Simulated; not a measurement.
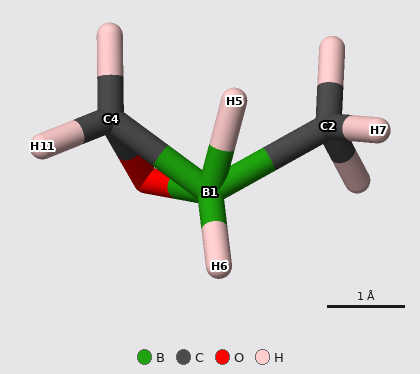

The input geometry (stick view, seen at a tilt; atoms are numbered from 1 in the order of the input).

Molecular dynamics, with input and output: C2H7BO (part 1 of 3)

- system: C2H7BO
- method: RKS PBE0-D4/def2-SVP

It belongs to a series of runs on one base structure; here: dynamics from the highest image of the converged band. Figures and captions count atoms from 1; the log counts them from 0 in places.

## Input
```yaml
crystal:
  periodic: [false, false, false]
  atoms:
    - { symbol: B, position_ang: [-0.478537, 0.054071, 0.538742] }
    - { symbol: C, position_ang: [1.261433, -0.242753, 0.457018] }
    - { symbol: O, position_ang: [-1.235907, -0.949583, -0.115848] }
    - { symbol: C, position_ang: [-1.181067, 0.214412, -0.893946] }
    - { symbol: H, position_ang: [0.38124, 0.484154, -0.316504] }
    - { symbol: H, position_ang: [-0.759068, 0.678561, 1.528664] }
    - { symbol: H, position_ang: [1.874519, 0.546798, 0.907935] }
    - { symbol: H, position_ang: [1.730752, -0.620491, -0.464183] }
    - { symbol: H, position_ang: [1.20019, -1.093615, 1.150829] }
    - { symbol: H, position_ang: [-0.710203, 0.087373, -1.881665] }
    - { symbol: H, position_ang: [-2.083354, 0.841073, -0.911242] }
basis:
  gaussian: { orbitals: def2-SVP }
hamiltonian:
  xc: pbe0
  dispersion: d4
md:
  timestep: 0.5
  n_steps: 200
  ensemble: nve
  temperature: 300.0
  initial_velocities: maxwell_boltzmann
  seed: 3100
```

Hardware: 2 threads of Arm Neoverse V2, 24 GiB of memory available, shared host.

Run as:
```bash
dft run input.yaml --threads 2 --pin off --max-ram 3072MiB --backend cpu --events-out ev --progress --plain --runs-dir out
```

## What the program printed
```
Engine: dft, aarch64-unknown-linux-gnu
Functional definition: PBE0
  parameter a = 0.25
  parameter kappa = 0.804
  parameter beta = 0.06672455060314922
  exchange = (1 - a)*pbe_x(kappa = kappa, mu = beta*pi^2/3) + a*exact_x
  correlation = pbe_c(beta = beta)
1018 factors; integrals over basis functions are off by at most 3.6e-4 eV
mean field evaluation 1: about -4895.0830 eV, gradient 4.7e1 eV
mean field evaluation 2: about -4892.8601 eV, gradient 5.9e1 eV
mean field evaluation 4: about -4900.1911 eV, gradient 1.8e0 eV
mean field evaluation 8: about -4900.1992 eV, gradient 1.1e-1 eV
mean field -4900.19922859 eV, -180.0790001764 hartree, gradient 6.4e-5 eV, S^2 0.000000; 0 other end points of the search recorded, 0 dependent functions left out
the calculation of the forces begins
reference -4900.19925315 eV, -180.0790010788 hartree; 16, 16 occupied and 75, 75 virtual orbitals, 1018 factors
md step     0: t =     0.00 fs  T =   300.0 K  F+E_penalty+E_count = -4900.33268072 eV  E_kin = 0.349002 eV  conserved = -4899.98367872 eV  (24 SCF iters)
these checks for a lower state are left out or cut short: starts, cluster_reference, orbital_swaps, neighbouring_geometries, increment
1018 factors; integrals over basis functions are off by at most 3.6e-4 eV
mean field evaluation 16: about -4900.1867 eV, gradient 9.8e-1 eV
mean field -4900.19125300 eV, -180.0787070787 hartree, gradient 3.4e-5 eV, S^2 0.000000; 0 other end points of the search recorded, 0 dependent functions left out
the calculation of the forces begins
reference -4900.19127752 eV, -180.0787079799 hartree; 16, 16 occupied and 75, 75 virtual orbitals, 1018 factors
md step     1: t =     0.50 fs  T =   293.3 K  F+E_penalty+E_count = -4900.32469540 eV  E_kin = 0.341157 eV  conserved = -4899.98353846 eV  (26 SCF iters, 3 dispersion substeps)
[... from here on the SCF iterations and repeated set-up lines of each step are left out, up to the last step ...]
md step     2: t =     1.00 fs  T =   274.0 K  F+E_penalty+E_count = -4900.30195362 eV  E_kin = 0.318760 eV  conserved = -4899.98319355 eV  (25 SCF iters, 3 dispersion substeps)
md step     3: t =     1.50 fs  T =   246.8 K  F+E_penalty+E_count = -4900.26981827 eV  E_kin = 0.287066 eV  conserved = -4899.98275243 eV  (26 SCF iters, 3 dispersion substeps)
md step     4: t =     2.00 fs  T =   217.3 K  F+E_penalty+E_count = -4900.23518558 eV  E_kin = 0.252839 eV  conserved = -4899.98234660 eV  (25 SCF iters, 3 dispersion substeps)
md step     5: t =     2.50 fs  T =   191.1 K  F+E_penalty+E_count = -4900.20442171 eV  E_kin = 0.222332 eV  conserved = -4899.98208949 eV  (26 SCF iters, 3 dispersion substeps)
md step     6: t =     3.00 fs  T =   171.5 K  F+E_penalty+E_count = -4900.18158173 eV  E_kin = 0.199543 eV  conserved = -4899.98203827 eV  (24 SCF iters, 3 dispersion substeps)
md step     7: t =     3.50 fs  T =   159.3 K  F+E_penalty+E_count = -4900.16750638 eV  E_kin = 0.185330 eV  conserved = -4899.98217661 eV  (26 SCF iters, 3 dispersion substeps)
md step     8: t =     4.00 fs  T =   152.7 K  F+E_penalty+E_count = -4900.16005490 eV  E_kin = 0.177625 eV  conserved = -4899.98243025 eV  (26 SCF iters, 3 dispersion substeps)
md step     9: t =     4.50 fs  T =   148.3 K  F+E_penalty+E_count = -4900.15524906 eV  E_kin = 0.172547 eV  conserved = -4899.98270226 eV  (25 SCF iters, 3 dispersion substeps)
md step    10: t =     5.00 fs  T =   142.6 K  F+E_penalty+E_count = -4900.14880190 eV  E_kin = 0.165897 eV  conserved = -4899.98290459 eV  (25 SCF iters, 3 dispersion substeps)
md step    11: t =     5.50 fs  T =   132.9 K  F+E_penalty+E_count = -4900.13753825 eV  E_kin = 0.154565 eV  conserved = -4899.98297316 eV  (24 SCF iters, 3 dispersion substeps)
md step    12: t =     6.00 fs  T =   118.2 K  F+E_penalty+E_count = -4900.12043378 eV  E_kin = 0.137559 eV  conserved = -4899.98287487 eV  (25 SCF iters, 3 dispersion substeps)
md step    13: t =     6.50 fs  T =   100.2 K  F+E_penalty+E_count = -4900.09913588 eV  E_kin = 0.116520 eV  conserved = -4899.98261632 eV  (25 SCF iters, 3 dispersion substeps)
md step    14: t =     7.00 fs  T =    82.1 K  F+E_penalty+E_count = -4900.07780965 eV  E_kin = 0.095551 eV  conserved = -4899.98225889 eV  (26 SCF iters, 3 dispersion substeps)
md step    15: t =     7.50 fs  T =    68.9 K  F+E_penalty+E_count = -4900.06211442 eV  E_kin = 0.080194 eV  conserved = -4899.98192029 eV  (25 SCF iters, 3 dispersion substeps)
md step    16: t =     8.00 fs  T =    65.0 K  F+E_penalty+E_count = -4900.05734434 eV  E_kin = 0.075605 eV  conserved = -4899.98173889 eV  (26 SCF iters, 3 dispersion substeps)
md step    17: t =     8.50 fs  T =    72.6 K  F+E_penalty+E_count = -4900.06629926 eV  E_kin = 0.084492 eV  conserved = -4899.98180720 eV  (22 SCF iters, 3 dispersion substeps)
md step    18: t =     9.00 fs  T =    90.9 K  F+E_penalty+E_count = -4900.08789097 eV  E_kin = 0.105776 eV  conserved = -4899.98211510 eV  (25 SCF iters, 3 dispersion substeps)
md step    19: t =     9.50 fs  T =   115.8 K  F+E_penalty+E_count = -4900.11731061 eV  E_kin = 0.134760 eV  conserved = -4899.98255056 eV  (26 SCF iters, 3 dispersion substeps)
md step    20: t =    10.00 fs  T =   141.6 K  F+E_penalty+E_count = -4900.14774097 eV  E_kin = 0.164783 eV  conserved = -4899.98295846 eV  (25 SCF iters, 3 dispersion substeps)
md step    21: t =    10.50 fs  T =   162.9 K  F+E_penalty+E_count = -4900.17275360 eV  E_kin = 0.189544 eV  conserved = -4899.98320971 eV  (25 SCF iters, 3 dispersion substeps)
md step    22: t =    11.00 fs  T =   176.3 K  F+E_penalty+E_count = -4900.18833649 eV  E_kin = 0.205094 eV  conserved = -4899.98324267 eV  (25 SCF iters, 3 dispersion substeps)
md step    23: t =    11.50 fs  T =   181.2 K  F+E_penalty+E_count = -4900.19389565 eV  E_kin = 0.210827 eV  conserved = -4899.98306900 eV  (25 SCF iters, 3 dispersion substeps)
md step    24: t =    12.00 fs  T =   179.9 K  F+E_penalty+E_count = -4900.19209627 eV  E_kin = 0.209336 eV  conserved = -4899.98276064 eV  (25 SCF iters, 3 dispersion substeps)
md step    25: t =    12.50 fs  T =   176.5 K  F+E_penalty+E_count = -4900.18773525 eV  E_kin = 0.205308 eV  conserved = -4899.98242695 eV  (25 SCF iters, 3 dispersion substeps)
md step    26: t =    13.00 fs  T =   175.2 K  F+E_penalty+E_count = -4900.18602416 eV  E_kin = 0.203844 eV  conserved = -4899.98218011 eV  (26 SCF iters, 3 dispersion substeps)
md step    27: t =    13.50 fs  T =   179.4 K  F+E_penalty+E_count = -4900.19082990 eV  E_kin = 0.208734 eV  conserved = -4899.98209625 eV  (25 SCF iters, 3 dispersion substeps)
md step    28: t =    14.00 fs  T =   190.2 K  F+E_penalty+E_count = -4900.20348244 eV  E_kin = 0.221295 eV  conserved = -4899.98218701 eV  (25 SCF iters, 3 dispersion substeps)
md step    29: t =    14.50 fs  T =   206.5 K  F+E_penalty+E_count = -4900.22257454 eV  E_kin = 0.240173 eV  conserved = -4899.98240142 eV  (26 SCF iters, 3 dispersion substeps)
md step    30: t =    15.00 fs  T =   225.3 K  F+E_penalty+E_count = -4900.24474184 eV  E_kin = 0.262089 eV  conserved = -4899.98265267 eV  (25 SCF iters, 3 dispersion substeps)
md step    31: t =    15.50 fs  T =   243.4 K  F+E_penalty+E_count = -4900.26601877 eV  E_kin = 0.283166 eV  conserved = -4899.98285249 eV  (26 SCF iters, 3 dispersion substeps)
md step    32: t =    16.00 fs  T =   258.1 K  F+E_penalty+E_count = -4900.28324908 eV  E_kin = 0.300316 eV  conserved = -4899.98293341 eV  (25 SCF iters, 3 dispersion substeps)
md step    33: t =    16.50 fs  T =   268.5 K  F+E_penalty+E_count = -4900.29519247 eV  E_kin = 0.312337 eV  conserved = -4899.98285513 eV  (24 SCF iters, 3 dispersion substeps)
md step    34: t =    17.00 fs  T =   275.6 K  F+E_penalty+E_count = -4900.30317993 eV  E_kin = 0.320570 eV  conserved = -4899.98260983 eV  (24 SCF iters, 3 dispersion substeps)
md step    35: t =    17.50 fs  T =   282.8 K  F+E_penalty+E_count = -4900.31121863 eV  E_kin = 0.328986 eV  conserved = -4899.98223273 eV  (24 SCF iters, 3 dispersion substeps)
md step    36: t =    18.00 fs  T =   295.3 K  F+E_penalty+E_count = -4900.32538636 eV  E_kin = 0.343573 eV  conserved = -4899.98181306 eV  (24 SCF iters, 3 dispersion substeps)
md step    37: t =    18.50 fs  T =   318.8 K  F+E_penalty+E_count = -4900.35239850 eV  E_kin = 0.370917 eV  conserved = -4899.98148153 eV  (24 SCF iters, 3 dispersion substeps)
md step    38: t =    19.00 fs  T =   357.8 K  F+E_penalty+E_count = -4900.39758961 eV  E_kin = 0.416230 eV  conserved = -4899.98135975 eV  (24 SCF iters, 3 dispersion substeps)
md step    39: t =    19.50 fs  T =   414.0 K  F+E_penalty+E_count = -4900.46308006 eV  E_kin = 0.481584 eV  conserved = -4899.98149639 eV  (24 SCF iters, 3 dispersion substeps)
md step    40: t =    20.00 fs  T =   485.9 K  F+E_penalty+E_count = -4900.54707655 eV  E_kin = 0.565240 eV  conserved = -4899.98183625 eV  (24 SCF iters, 3 dispersion substeps)
md step    41: t =    20.50 fs  T =   569.5 K  F+E_penalty+E_count = -4900.64473015 eV  E_kin = 0.662473 eV  conserved = -4899.98225692 eV  (24 SCF iters, 3 dispersion substeps)
md step    42: t =    21.00 fs  T =   659.6 K  F+E_penalty+E_count = -4900.75002784 eV  E_kin = 0.767386 eV  conserved = -4899.98264137 eV  (24 SCF iters, 3 dispersion substeps)
md step    43: t =    21.50 fs  T =   751.9 K  F+E_penalty+E_count = -4900.85762969 eV  E_kin = 0.874691 eV  conserved = -4899.98293911 eV  (24 SCF iters, 3 dispersion substeps)
md step    44: t =    22.00 fs  T =   842.9 K  F+E_penalty+E_count = -4900.96373507 eV  E_kin = 0.980556 eV  conserved = -4899.98317949 eV  (24 SCF iters, 3 dispersion substeps)
md step    45: t =    22.50 fs  T =   930.3 K  F+E_penalty+E_count = -4901.06573211 eV  E_kin = 1.082291 eV  conserved = -4899.98344130 eV  (24 SCF iters, 3 dispersion substeps)
md step    46: t =    23.00 fs  T =  1011.9 K  F+E_penalty+E_count = -4901.16103746 eV  E_kin = 1.177237 eV  conserved = -4899.98380063 eV  (24 SCF iters, 3 dispersion substeps)
md step    47: t =    23.50 fs  T =  1084.5 K  F+E_penalty+E_count = -4901.24591283 eV  E_kin = 1.261644 eV  conserved = -4899.98426837 eV  (24 SCF iters, 3 dispersion substeps)
md step    48: t =    24.00 fs  T =  1143.7 K  F+E_penalty+E_count = -4901.31523485 eV  E_kin = 1.330510 eV  conserved = -4899.98472455 eV  (23 SCF iters, 3 dispersion substeps)
md step    49: t =    24.50 fs  T =  1185.5 K  F+E_penalty+E_count = -4901.36410287 eV  E_kin = 1.379172 eV  conserved = -4899.98493068 eV  (23 SCF iters, 3 dispersion substeps)
md step    50: t =    25.00 fs  T =  1208.9 K  F+E_penalty+E_count = -4901.39108120 eV  E_kin = 1.406400 eV  conserved = -4899.98468098 eV  (23 SCF iters, 3 dispersion substeps)
md step    51: t =    25.50 fs  T =  1218.0 K  F+E_penalty+E_count = -4901.40097812 eV  E_kin = 1.416950 eV  conserved = -4899.98402799 eV  (23 SCF iters, 3 dispersion substeps)
md step    52: t =    26.00 fs  T =  1220.8 K  F+E_penalty+E_count = -4901.40359688 eV  E_kin = 1.420233 eV  conserved = -4899.98336367 eV  (23 SCF iters, 3 dispersion substeps)
md step    53: t =    26.50 fs  T =  1225.0 K  F+E_penalty+E_count = -4901.40819642 eV  E_kin = 1.425050 eV  conserved = -4899.98314646 eV  (23 SCF iters, 3 dispersion substeps)
md step    54: t =    27.00 fs  T =  1233.2 K  F+E_penalty+E_count = -4901.41816474 eV  E_kin = 1.434670 eV  conserved = -4899.98349464 eV  (23 SCF iters, 3 dispersion substeps)
md step    55: t =    27.50 fs  T =  1242.2 K  F+E_penalty+E_count = -4901.42918091 eV  E_kin = 1.445123 eV  conserved = -4899.98405766 eV  (23 SCF iters, 3 dispersion substeps)
md step    56: t =    28.00 fs  T =  1245.8 K  F+E_penalty+E_count = -4901.43369288 eV  E_kin = 1.449305 eV  conserved = -4899.98438809 eV  (24 SCF iters, 3 dispersion substeps)
md step    57: t =    28.50 fs  T =  1240.2 K  F+E_penalty+E_count = -4901.42713115 eV  E_kin = 1.442817 eV  conserved = -4899.98431426 eV  (24 SCF iters, 3 dispersion substeps)
md step    58: t =    29.00 fs  T =  1226.2 K  F+E_penalty+E_count = -4901.41047325 eV  E_kin = 1.426501 eV  conserved = -4899.98397274 eV  (24 SCF iters, 3 dispersion substeps)
md step    59: t =    29.50 fs  T =  1207.6 K  F+E_penalty+E_count = -4901.38848854 eV  E_kin = 1.404884 eV  conserved = -4899.98360443 eV  (24 SCF iters, 3 dispersion substeps)
md step    60: t =    30.00 fs  T =  1188.9 K  F+E_penalty+E_count = -4901.36640623 eV  E_kin = 1.383048 eV  conserved = -4899.98335863 eV  (24 SCF iters, 3 dispersion substeps)
md step    61: t =    30.50 fs  T =  1172.9 K  F+E_penalty+E_count = -4901.34777546 eV  E_kin = 1.364536 eV  conserved = -4899.98323993 eV  (25 SCF iters, 3 dispersion substeps)
md step    62: t =    31.00 fs  T =  1161.5 K  F+E_penalty+E_count = -4901.33438000 eV  E_kin = 1.351213 eV  conserved = -4899.98316659 eV  (24 SCF iters, 3 dispersion substeps)
md step    63: t =    31.50 fs  T =  1155.6 K  F+E_penalty+E_count = -4901.32742304 eV  E_kin = 1.344366 eV  conserved = -4899.98305752 eV  (24 SCF iters, 3 dispersion substeps)
md step    64: t =    32.00 fs  T =  1156.9 K  F+E_penalty+E_count = -4901.32872948 eV  E_kin = 1.345845 eV  conserved = -4899.98288416 eV  (24 SCF iters, 3 dispersion substeps)
md step    65: t =    32.50 fs  T =  1167.8 K  F+E_penalty+E_count = -4901.34117369 eV  E_kin = 1.358494 eV  conserved = -4899.98267930 eV  (24 SCF iters, 3 dispersion substeps)
md step    66: t =    33.00 fs  T =  1191.1 K  F+E_penalty+E_count = -4901.36816274 eV  E_kin = 1.385636 eV  conserved = -4899.98252676 eV  (24 SCF iters, 3 dispersion substeps)
md step    67: t =    33.50 fs  T =  1229.0 K  F+E_penalty+E_count = -4901.41231358 eV  E_kin = 1.429763 eV  conserved = -4899.98255055 eV  (24 SCF iters, 3 dispersion substeps)
md step    68: t =    34.00 fs  T =  1281.4 K  F+E_penalty+E_count = -4901.47353888 eV  E_kin = 1.490646 eV  conserved = -4899.98289250 eV  (24 SCF iters, 3 dispersion substeps)
md step    69: t =    34.50 fs  T =  1343.8 K  F+E_penalty+E_count = -4901.54696766 eV  E_kin = 1.563315 eV  conserved = -4899.98365310 eV  (24 SCF iters, 3 dispersion substeps)
md step    70: t =    35.00 fs  T =  1407.0 K  F+E_penalty+E_count = -4901.62164641 eV  E_kin = 1.636857 eV  conserved = -4899.98478932 eV  (24 SCF iters, 3 dispersion substeps)
md step    71: t =    35.50 fs  T =  1457.5 K  F+E_penalty+E_count = -4901.68155582 eV  E_kin = 1.695558 eV  conserved = -4899.98599732 eV  (24 SCF iters, 3 dispersion substeps)
md step    72: t =    36.00 fs  T =  1481.9 K  F+E_penalty+E_count = -4901.71056890 eV  E_kin = 1.723901 eV  conserved = -4899.98666836 eV  (23 SCF iters, 3 dispersion substeps)
md step    73: t =    36.50 fs  T =  1474.6 K  F+E_penalty+E_count = -4901.70157467 eV  E_kin = 1.715448 eV  conserved = -4899.98612711 eV  (23 SCF iters, 3 dispersion substeps)
md step    74: t =    37.00 fs  T =  1445.4 K  F+E_penalty+E_count = -4901.66574806 eV  E_kin = 1.681464 eV  conserved = -4899.98428398 eV  (24 SCF iters, 3 dispersion substeps)
md step    75: t =    37.50 fs  T =  1418.5 K  F+E_penalty+E_count = -4901.63247435 eV  E_kin = 1.650227 eV  conserved = -4899.98224759 eV  (25 SCF iters, 3 dispersion substeps)
md step    76: t =    38.00 fs  T =  1418.9 K  F+E_penalty+E_count = -4901.63235261 eV  E_kin = 1.650610 eV  conserved = -4899.98174252 eV  (24 SCF iters, 3 dispersion substeps)
md step    77: t =    38.50 fs  T =  1452.2 K  F+E_penalty+E_count = -4901.67274142 eV  E_kin = 1.689435 eV  conserved = -4899.98330625 eV  (25 SCF iters, 3 dispersion substeps)
md step    78: t =    39.00 fs  T =  1499.9 K  F+E_penalty+E_count = -4901.73046714 eV  E_kin = 1.744880 eV  conserved = -4899.98558756 eV  (24 SCF iters, 3 dispersion substeps)
md step    79: t =    39.50 fs  T =  1533.5 K  F+E_penalty+E_count = -4901.77086664 eV  E_kin = 1.784013 eV  conserved = -4899.98685364 eV  (25 SCF iters, 3 dispersion substeps)
md step    80: t =    40.00 fs  T =  1535.6 K  F+E_penalty+E_count = -4901.77296382 eV  E_kin = 1.786421 eV  conserved = -4899.98654269 eV  (24 SCF iters, 3 dispersion substeps)
md step    81: t =    40.50 fs  T =  1507.3 K  F+E_penalty+E_count = -4901.73879179 eV  E_kin = 1.753532 eV  conserved = -4899.98526029 eV  (25 SCF iters, 3 dispersion substeps)
md step    82: t =    41.00 fs  T =  1462.7 K  F+E_penalty+E_count = -4901.68551128 eV  E_kin = 1.701563 eV  conserved = -4899.98394779 eV  (26 SCF iters, 3 dispersion substeps)
md step    83: t =    41.50 fs  T =  1417.1 K  F+E_penalty+E_count = -4901.63174563 eV  E_kin = 1.648532 eV  conserved = -4899.98321360 eV  (25 SCF iters, 3 dispersion substeps)
md step    84: t =    42.00 fs  T =  1379.8 K  F+E_penalty+E_count = -4901.58824946 eV  E_kin = 1.605130 eV  conserved = -4899.98311936 eV  (25 SCF iters, 3 dispersion substeps)
md step    85: t =    42.50 fs  T =  1352.3 K  F+E_penalty+E_count = -4901.55651030 eV  E_kin = 1.573163 eV  conserved = -4899.98334719 eV  (24 SCF iters, 3 dispersion substeps)
md step    86: t =    43.00 fs  T =  1332.0 K  F+E_penalty+E_count = -4901.53311355 eV  E_kin = 1.549590 eV  conserved = -4899.98352398 eV  (25 SCF iters, 3 dispersion substeps)
```

The PBE0-D4/def2-SVP dynamics run behind this (11 atoms in its input) took 5 min of wall time on 2 threads of Arm Neoverse V2. The machine was shared, so the time is rough. The program was a development build.
